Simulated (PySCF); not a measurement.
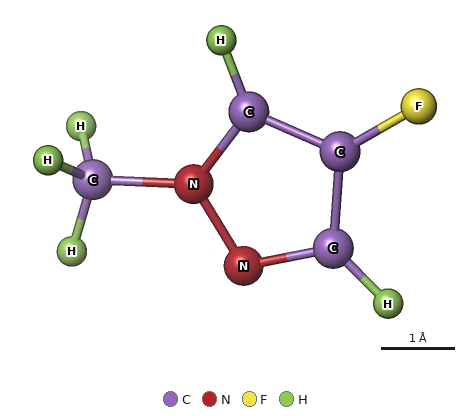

Figure 1. The input geometry (ball-and-stick view, seen at a tilt).

**Run report: C$_{4}$H$_{5}$FN$_{2}$, NMR shielding calculation**

C$_{4}$H$_{5}$FN$_{2}$, SMILES Cn1cc(F)cn1, computed with GIAO PBE0/def2-SVPD NMR shielding, non-relativistic, gas phase (PySCF 2.14.0).

The geometry comes from this level: GFN2-xTB. It belongs to a series of runs on one base structure; here: PBE0/def2-SVPD; level_shift 0.2; conv 1e-06. Figures and captions count atoms from 1; the log counts them from 0 in places.

### The program's output
```
final grid: 105280 points
cycle   1  E = -364.0340530485  dE =  1.337e+00  |g| = 5.291e-01  |ddm| = 5.612e+00
cycle   2  E = -364.0475166210  dE = -1.346e-02  |g| = 5.346e-01  |ddm| = 1.558e+00
cycle   3  E = -364.0959713558  dE = -4.845e-02  |g| = 6.901e-02  |ddm| = 6.407e-01
cycle   4  E = -364.0970400279  dE = -1.069e-03  |g| = 1.688e-02  |ddm| = 1.885e-01
cycle   5  E = -364.0971023985  dE = -6.237e-05  |g| = 6.303e-03  |ddm| = 4.010e-02
cycle   6  E = -364.0971102371  dE = -7.839e-06  |g| = 2.090e-03  |ddm| = 1.278e-02
cycle   7  E = -364.0971112681  dE = -1.031e-06  |g| = 6.996e-04  |ddm| = 7.281e-03
cycle   8  E = -364.0971113947  dE = -1.266e-07  |g| = 1.377e-04  |ddm| = 2.238e-03
level shift removed, Fock matrix diagonalised once more
converged SCF energy = -364.0971113947

GIAO shielding tensors (ppm)
atom      isotropic    diamagn.    paramagn.     s11        s22        s33       span
  0 C      155.991     252.480     -96.489    127.625    142.385    197.963     70.338
  1 N       75.308     317.779    -242.471    -43.723    107.449    162.197    205.920
  2 C       83.127     252.460    -169.333     25.462     73.014    150.905    125.443
  3 C       41.588     261.259    -219.671     -0.369     41.597     83.535     83.904
  4 F      374.366     458.267     -83.901    319.699    344.872    458.528    138.829
  5 C       74.285     257.699    -183.413     10.747     65.244    146.865    136.118
  6 N      -41.947     296.658    -338.605   -247.136    -54.352    175.647    422.783
  7 H       27.691      28.951      -1.260     23.433     27.354     32.286      8.852
  8 H       27.986      28.866      -0.880     23.878     26.418     33.663      9.785
  9 H       27.979      28.847      -0.868     23.932     26.323     33.681      9.750
 10 H       24.744      35.532     -10.789     22.535     24.296     27.400      4.864
 11 H       24.671      30.243      -5.572     22.545     24.877     26.590      4.044
```

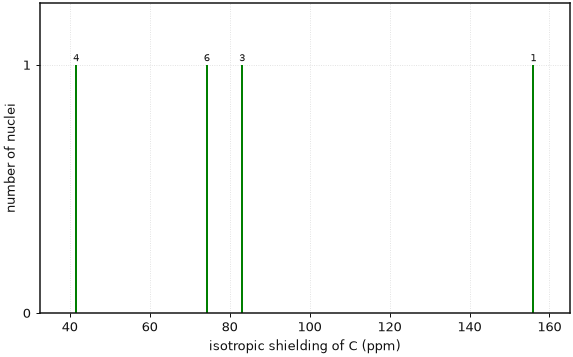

Figure 2. Isotropic shieldings of the carbon nuclei in this fixed geometry, labelled by atom number; shielding grows to the right, so chemical shift grows to the left. The least shielded is C4 (41.6 ppm), the most shielded C1 (156.0 ppm).

This output came from the following input.

### Input file
```
{"job": {"kind": "nmr", "xc": "PBE0", "basis": "def2-SVPD", "pop": true, "scf": {"level_shift": 0.2, "conv": 1e-06}}, "charge": 0, "multiplicity": 1}
C     -1.863471    -0.010885     0.051668
N     -0.431749    -0.089855     0.022256
C      0.440687     0.926268    -0.137881
C      1.690464     0.347382    -0.096599
F      2.867277     0.977875    -0.211939
C      1.477174    -1.021403     0.091637
N      0.179355    -1.256455     0.160034
H     -2.241920    -1.017348     0.215937
H     -2.196119     0.639495     0.862390
H     -2.249247     0.372666    -0.894785
H      0.136167     1.943907    -0.266057
H      2.192579    -1.812332     0.177311
```

The first line tells a small driver script what to run in PySCF; the rest is the geometry in Å.

Run as:
```bash
OMP_NUM_THREADS=1 python <driver script> task.json out
```

### Summary

```tsv
quantity	value
outcome	converged
total energy	−364.097111 hartree
HOMO	−7.09 eV
LUMO	0.13 eV
dipole moment	2.79 D
isotropic shielding, C	41.6 to 156.0 ppm
isotropic shielding, N	−41.9 to 75.3 ppm
isotropic shielding, F	374.4 ppm
isotropic shielding, H	24.7 to 28.0 ppm
hardware	1 CPU thread, shared host
wall time	17 s
peak memory	1 GiB
```

### Remarks

Settings chosen away from the usual ones: PBE0/def2-SVPD; level_shift 0.2; conv 1e-06.

Hardware: one thread of AMD EPYC 7B13. The machine was shared with other jobs.
